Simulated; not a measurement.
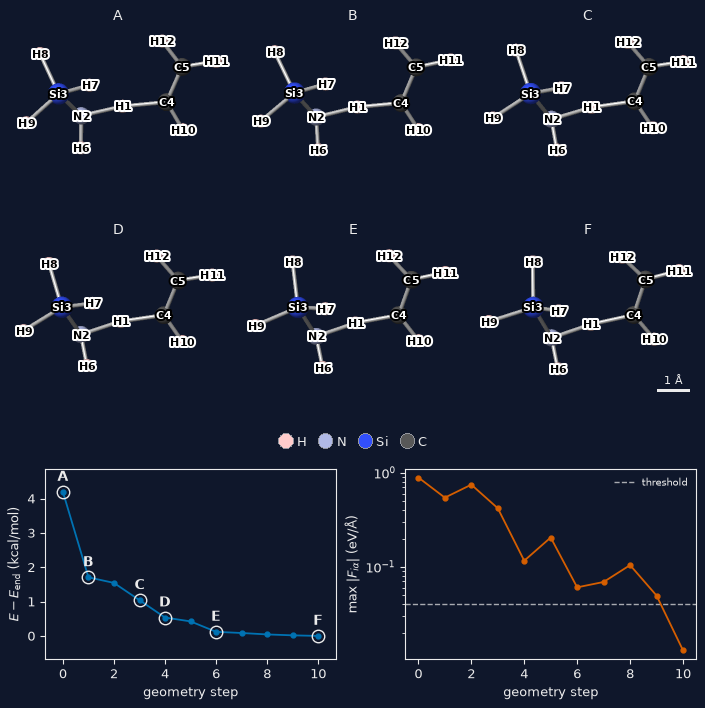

Frames of a constrained relaxation of C2H8NSi (multiplicity 2), marked on the history of the run. Style: ball-and-stick. Shown at a tilt.

The reaction that was planned forms H1–C4 and breaks H1–N2 (atoms numbered from 1 in input order).

Computed with an electronic-structure code, UKS PBE0-D4/def2-SVP. (held fixed: the distance between atoms 1 (H) and 4 (C), the distance between atoms 1 (H) and 2 (N), counting from 1; force threshold 0.04 eV/Å; at most 150 steps)

### What happens along the run?

The atom that moves furthest after the best rigid fit is H8 (0.74 Å). By element the largest moves are H 0.74 Å, N 0.26 Å, C 0.21 Å, Si 0.15 Å. Among the contacts that change: N2–Si3 1.713 → 1.760 Å, Si3–H7 1.471 → 1.500 Å, Si3–H8 1.463 → 1.492 Å, C4–H10 1.072 → 1.095 Å. Among the angles between lasting bonds that change: N2–H1–C4 168.3° → 159.6°, H1–N2–Si3 114.0° → 108.4°, Si3–N2–H6 117.5° → 112.7°. Among other motions, groups turn about N2–Si3 by about 40°. The energy falls by 4.19 kcal/mol in 10 geometry steps. Largest force component left free by the constraints: 0.89 eV/Å at the start, 0.013 eV/Å at the end. Cost: 14 s on 8 threads of Arm Neoverse V2 (shared host). From step 0 to 1: H12 moves most (0.16 Å), energy −2.49 kcal/mol. From step 1 to 3: H6 moves most (0.26 Å), energy −0.67 kcal/mol. From step 3 to 4: H8 moves most (0.10 Å), energy −0.50 kcal/mol. From step 4 to 6: H8 moves most (0.28 Å), energy −0.42 kcal/mol. From step 6 to 10: H8 moves most (0.16 Å), energy −0.12 kcal/mol.

```
step  E − E(0), kcal/mol  largest force component, eV/Å
   0                0.00                         0.8889
   1               -2.49                         0.5433
   2               -2.65                         0.7466
   3               -3.15                         0.4194
   4               -3.66                         0.1162
   5               -3.77                         0.2049
   6               -4.07                         0.0606
   7               -4.11                         0.0691
   8               -4.15                         0.1044
   9               -4.18                         0.0495
  10               -4.19                         0.0130
```
